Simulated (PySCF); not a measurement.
## Electronic structure of HOTl in real space

Input

```
mol = gto.M(atom='''
Tl     0.09762     0.00000     0.01905
O     -0.23929     0.00000     2.12686
H      0.48690     0.00000     2.76092''',
    basis={'Tl': 'def2-SVP', 'O': 'def2-SVP', 'H': 'def2-SVP'},
    ecp={'Tl': 'def2-SVP'},
    charge=0, spin=0)
mf = dft.RKS(mol, xc='PBE0')
mf.grids.atom_grid = (75, 302)  # f atoms: at least (60, 302), unpruned
mf = mf.density_fit()  # Tl def2-universal-JKFIT, O def2-universal-JKFIT, H def2-universal-JKFIT
mf.conv_tol = 1e-09; mf.max_cycle = 55
mf.kernel(dm0)
```

Command:

```sh
OMP_NUM_THREADS=2 python run.py
```

Core potentials replace the inner electrons of Tl.

Level of theory: PySCF, RKS PBE0, Tl def2-SVP with ECP60, O def2-SVP, H def2-SVP; non-relativistic Hamiltonian with scalar-relativistic core potentials where named; density fitting.

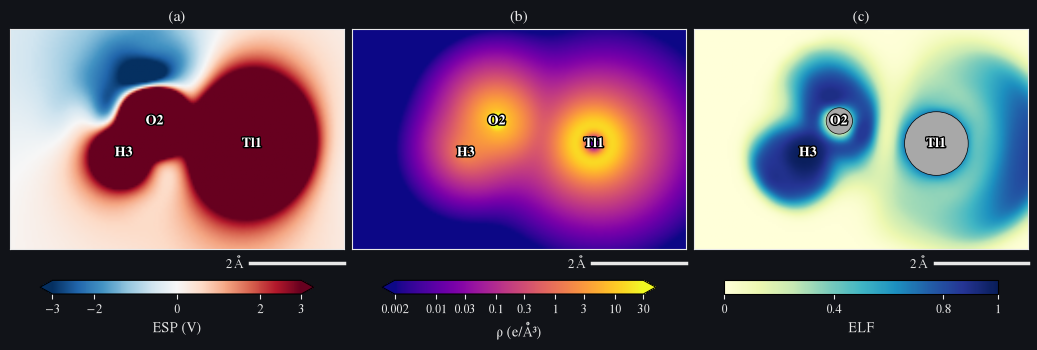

Figure 1. (a) electrostatic potential; (b) electron density; (c) ELF on the molecular plane. Grey discs cover the atomic cores in the ELF map.

Q: What do the fields say about this system?

A: The plane passes through Tl, O and H nuclei.
Tl–O (2.13 Å): ρ is about 0.64 e/Å³ halfway; the ELF peaks at about 0.85 in the valence shell of O, 0.6 Å from its nucleus, and drops to about 0.10 between the two atoms.
O–H (0.96 Å): ρ is about 3.5 e/Å³ halfway; the ELF climbs to about 1 towards the hydrogen, as it does in any bond to H; an ordinary covalent bond to hydrogen.
The ELF also peaks beside O2, away from the bonds: lone-pair regions.
In this plane, outside the dense part of the molecule, the potential is most negative (−4.2 V) near O2.

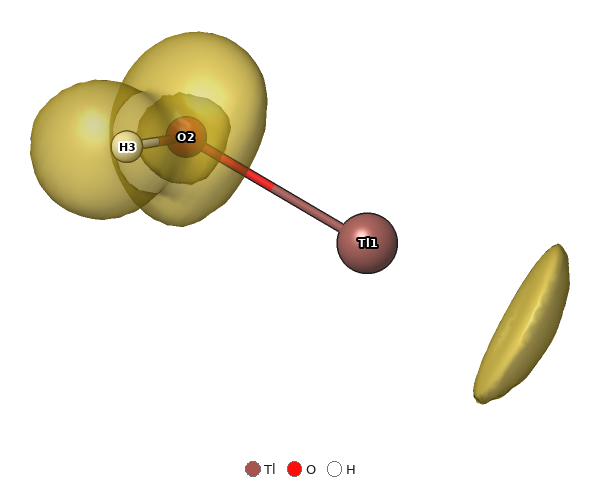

Figure 2. Isosurface of the electron localisation function at 0.75 (yellow), seen at an oblique angle. Only the valence region is drawn (cores and ρ < 0.01 e/Å³ removed).

Q: Where are the electrons localised?

A: The surface consists of one lobe on Tl, pointing away from the bonds (lone pairs) and one joined region spread over several atoms (H, O), in which their bonds and any lone pairs are merged.

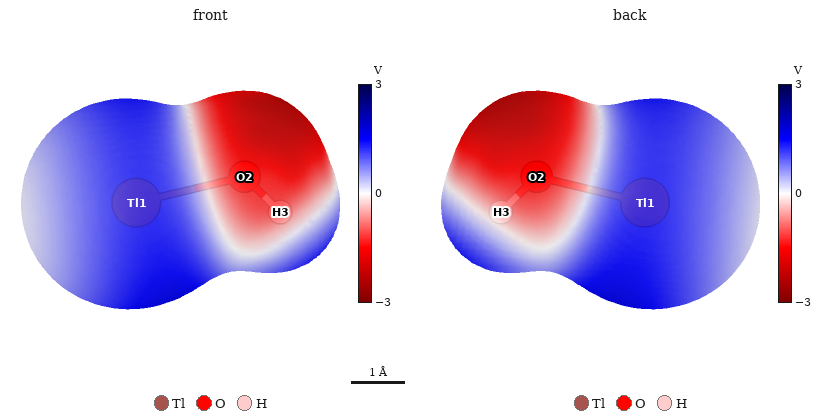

Figure 3. The electrostatic potential painted on the density surface at 0.002 e/bohr³, seen from the front and from behind; red is negative and blue positive.

Q: Which sites attract a positive test charge, and which a negative one?

A: A positive charge is drawn to the negative regions and a negative charge to the positive ones. The most negative region (about −2.4 V, or −55 kcal/mol for a unit charge) lies over O2, the most positive (about +1.7 V, or +39 kcal/mol for a unit charge) over Tl1. O2 is a likely acceptor of a hydrogen bond.

Cost: the PySCF run behind this (3 atoms in its input) took 1.3 s (wall time) on 2 threads of Arm Neoverse V1. The host was shared, so the time is rough.
